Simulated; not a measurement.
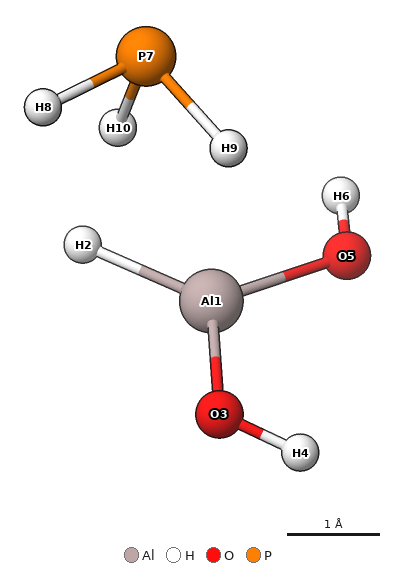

This is the input geometry for a relaxation of AlPH6O2. The picture is a ball-and-stick view, seen from a free direction.

The run was meant to prepare an end point of a later path (reaction) calculation, from a guessed geometry; whether the relaxed structure still is that end point isn't judged here.

Theory: RKS PBE/6-31G* in the program.

Input file:
```yaml
crystal:
  periodic: [false, false, false]
  atoms:
    - { symbol: Al, position_ang: [0.055807, -0.399482, 0.136038] }
    - { symbol: H, position_ang: [-0.170083, -0.381882, 1.688423] }
    - { symbol: O, position_ang: [1.672089, -0.378815, -0.470709] }
    - { symbol: H, position_ang: [1.75677, -0.490616, -1.438401] }
    - { symbol: O, position_ang: [-1.238851, -0.4429, -1.012721] }
    - { symbol: H, position_ang: [-2.144943, -0.514303, -0.662036] }
    - { symbol: P, position_ang: [-0.030145, 2.885491, 1.292327] }
    - { symbol: H, position_ang: [1.161072, 2.887144, 2.096492] }
    - { symbol: H, position_ang: [0.715365, 2.662799, 0.081449] }
    - { symbol: H, position_ang: [-0.221981, 1.483364, 1.515939] }
basis:
  gaussian: { orbitals: "6-31G*" }
hamiltonian:
  xc: pbe
relax:
  f_tol: 0.03
  max_steps: 50
```

Command:
```bash
dft run input.yaml --threads 1 --pin off --max-ram 2048MiB --backend cpu --events-out ev --progress --plain --runs-dir out
```

> What does the optimiser find from here?

The energy falls by 4.68 kcal/mol in 19 accepted moves (22 points after the start). Largest force component: 0.46 eV/Å at the start, 0.0088 eV/Å at the end. The line search rejected the trial steps at points 7, 16, 21 of the run, counted from 0. H10 moves most after the best rigid fit: 1.43 Å. By element the largest moves are H 1.43 Å, P 0.43 Å, O 0.39 Å, Al 0.19 Å. Some distances before and after: Al1–H10 2.351 → 2.873 Å, Al1–P7 3.484 → 3.535 Å, Al1–H2 1.569 → 1.591 Å, P7–H10 1.433 → 1.440 Å. Bond angles that change, for instance: Al1–O3–H4 115.3° → 117.3°.

Step by step:

```
step  E − E(0), kcal/mol  largest force component, eV/Å      note
   0                0.00                         0.4601          
   1               -2.19                         0.1925          
   2               -2.81                         0.3855          
   3               -3.14                         0.4021          
   4               -3.41                         0.0975          
   5               -3.48                         0.0920          
   6               -3.63                         0.0391          
   7               -3.37                         0.6601  rejected
   8               -3.72                         0.0389          
   9               -3.79                         0.1298          
  10               -3.83                         0.2734          
  11               -3.93                         0.2398          
  12               -4.12                         0.1665          
  13               -4.15                         0.3218          
  14               -4.33                         0.2998          
  15               -4.41                         0.3339          
  16               -4.18                         0.1058  rejected
  17               -4.54                         0.2904          
  18               -4.64                         0.0584          
  19               -4.67                         0.0549          
  20               -4.68                         0.0400          
  21               -4.68                         0.0443  rejected
  22               -4.68                         0.0088
```

The structure at the end:

```xyz
10

Al    0.1949   -0.4339    0.2674
H     0.2416   -0.8014    1.8151
O     1.6946   -0.3088   -0.5787
H     1.6542   -0.1502   -1.5396
O    -1.2664   -0.2886   -0.6516
H    -2.1085   -0.4136   -0.1782
P     0.2950    3.0147    1.0378
H     0.3364    2.2046    2.2227
H     1.2988    2.2283    0.3727
H    -0.7853    2.2597    0.4591
```

After the run, drawn alike:

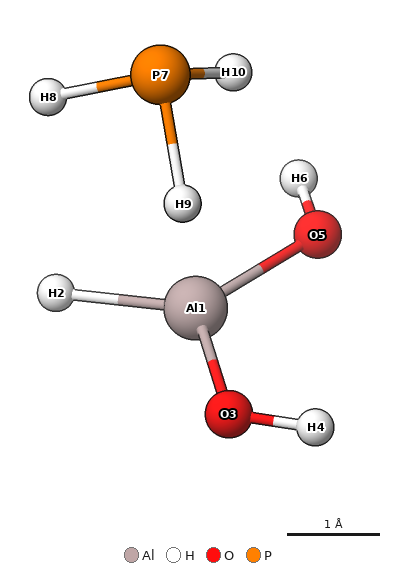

Run time: the PBE/6-31G* relaxation behind this (10 atoms in its input) took 1.8 min of wall time on one thread of Arm Neoverse N1, with a peak memory of 0.13 GiB. The host was shared, and the program was a development build.
